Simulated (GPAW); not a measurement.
# GeH$_{3}$S: calculation of the molecule and its ions

System: GeH$_{3}$S, multiplicity 2, SMILES [SH][GeH2].
Method: PBE/real-space grid, UKS, scalar-relativistic datasets (GPAW 26.7.0).

The geometry comes from this level: PBE0-D4/def2-TZVP.

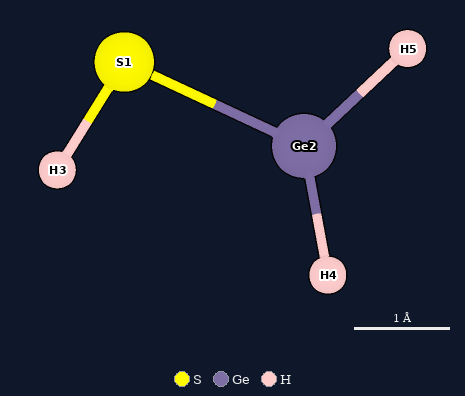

Fig. 1: The structure (ball-and-stick view, seen on its broad side; atoms are numbered from 1 in the order of the input). Sticks mark near contacts. Bond lengths as drawn: Ge–H 1.55 Å, Ge–S 2.22 Å and H–S 1.34 Å.

Input (ipea.py)
```python
from ase.io import read
from gpaw import GPAW

# Geometry
molecule = read("run.xyz")
molecule.center(vacuum=4.5)

energies = {}
for name, charge, unpaired in [("neutral", 0, 1), ("oxidised", 1, 0)]:
    molecule.set_initial_magnetic_moments([unpaired / len(molecule)] * len(molecule))
    calc = GPAW(mode="fd",
                occupations={"name": "fermi-dirac", "width": 0.01, "fixmagmom": unpaired > 0},
                maxiter=100,
                h=0.18,
                symmetry="off",
                charge=charge,
                xc="PBE",
                txt=f'{name}.txt')
    molecule.calc = calc
    energies[name] = molecule.get_potential_energy()
    print(f'{name:10} {energies[name]:12.5f} eV')

ip = energies["oxidised"] - energies["neutral"]
print(f"Vertical IP = {ip:.3f} eV")
```

File run.xyz
```
5

S      1.138600    -0.803200     0.659500
Ge    -0.389500     0.679300     0.030100
H      0.246200    -1.778900     0.894600
H     -1.364100     0.019600    -0.978800
H      0.418600     1.809400    -0.646900
```

Hardware: 1 thread of Intel Xeon @ 2.50GHz (Skylake/Cascade Lake), 189 GiB of memory available, shared host.

Command:
```bash
python3 ipea.py
```

Output
```
neutral       -17.40807 eV
oxidised       -9.35201 eV
Vertical IP = 8.056 eV
```

Key numbers

```csv
quantity,value
outcome,converged
ionisation energy,8.06 eV
wall time,3 min
peak memory,1.1 GiB
```
